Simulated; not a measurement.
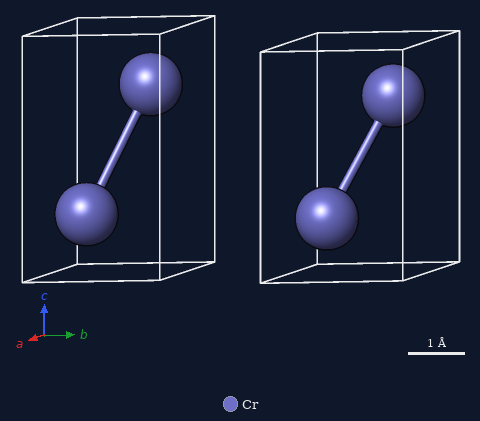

Two geometries of a crystal of Cr (built on the hcp type) (coarse preliminary run), drawn at one scale. One is the start of a relaxation, the other its converged end. A ball-and-stick model of the cell of the calculation, seen slightly off an axis.

Level of theory: DFT PBE, scalar-relativistic, plane waves, PAW. Settings: plane-wave cutoff 600 eV; k-point mesh 8 × 8 × 6; occupations gaussian; smearing width 0.05 eV; collinear spin; cell and atoms relaxed; force threshold 0.03 eV/Å; at most 60 steps.

Which of the two is the end point?

The left one is the relaxed one. The atoms keep their places relative to the cell (all moves are under 0.005 Å). Cell: a = b 2.566 → 2.483 Å (−3.2 %), c 4.190 → 4.463 Å (+6.5 %). Volume −0.2 %. Near-neighbour distances that change, for instance: Cr–Cr 2.566 → 2.652 Å, Cr–Cr 2.566 → 2.483 Å. The space group stays P6_3/mmc (No. 194). After 6 accepted moves (8 points after the start) the energy has fallen by 46.2 meV per atom. All forces vanish by symmetry, so only the cell relaxes. The pressure goes from −1.18 to 0.00 GPa. The SCF was repeated twice at an unchanged geometry on a basis and grid sized afresh for the cell, which shifted the energy by 0.1 meV per atom at most. The program noted that the starting moments weren't kept.

The PBE cell relaxation behind this (2 atoms in its input) took 15 s (wall time) on 4 threads (processor not recorded). The program was a development build.
